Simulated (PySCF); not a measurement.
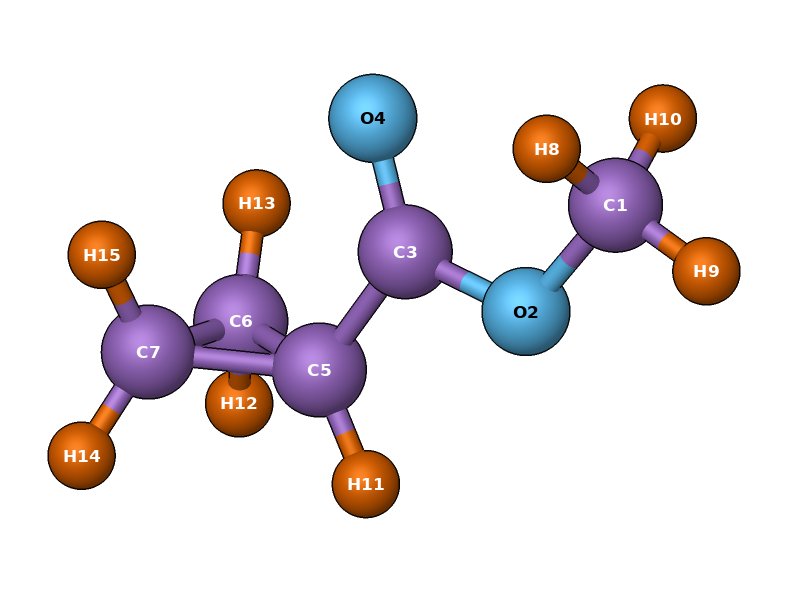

Every bond is drawn as one stick. The computed structure is the end point of a PBE0-D3(BJ)/def2-TZVP optimisation. No frequency run is at hand to confirm it as a minimum. Level of theory: PBE0/pcSseg-2 (PySCF 2.14.0).

Question: Which bond between heavy atoms has the lowest Mayer bond order?

Answer: C1–O2, 0.87, at 1.423 Å.

List the Mayer bond orders of C1–O2, O2–C3, C3–O4, C3–C5, C5–C6, C5–C7, C6–C7 (bonds between heavy atoms, one of each equivalent set). Atoms whose distances differ by more than 0.02 Å in this geometry are listed apart.

```json
{"bond": "C1–O2", "Mayer order": "0.87", "length (Å)": "1.423"}
{"bond": "O2–C3", "Mayer order": "1.12", "length (Å)": "1.341"}
{"bond": "C3–O4", "Mayer order": "1.86", "length (Å)": "1.205"}
{"bond": "C3–C5", "Mayer order": "1.02", "length (Å)": "1.476"}
{"bond": "C5–C6", "Mayer order": "0.98", "length (Å)": "1.507"}
{"bond": "C5–C7", "Mayer order": "0.97", "length (Å)": "1.508"}
{"bond": "C6–C7", "Mayer order": "0.95", "length (Å)": "1.482"}
```

Timing: the PBE0/pcSseg-2 NMR shielding run behind this (15 atoms in its input) took 71 s (wall time) on one thread of Arm Neoverse V2, with a peak memory of 1.5 GiB. The host was shared with other jobs.
